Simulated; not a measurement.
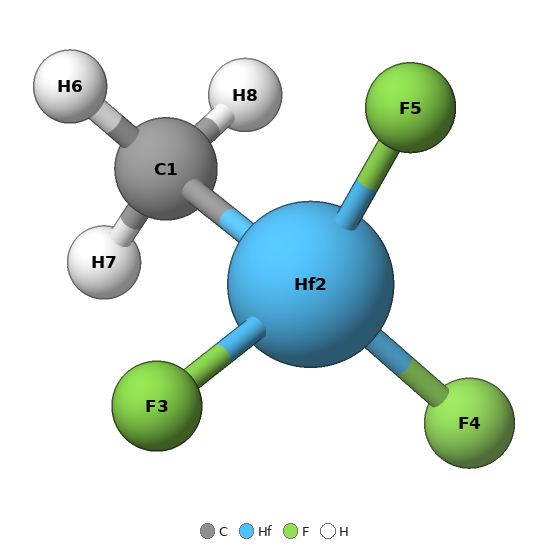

Atoms carry their numbers in the input. The species is neutral and a spin singlet. Computed geometry: PBE0-D4/def2-TZVP optimisation. No frequency run is at hand to confirm it as a minimum.

**Describe the coordination of atom 2.**

Hf2 has 4 neighbours (C1 at 2.20, F3 at 1.90, F4 at 1.90, F5 at 1.90 Å); the arrangement is tetrahedral.

**How are the neighbours of atom 1 arranged?**

C1 has 4 neighbours (Hf2 at 2.20, H6 at 1.10, H7 at 1.10, H8 at 1.10 Å); the arrangement is tetrahedral.

A run of the PBE0-D4/def2-TZVP relaxation behind this (8 atoms in its input) took 16 s of wall time on 4 threads of Arm Neoverse V2. The host was shared, and the program was a development build.
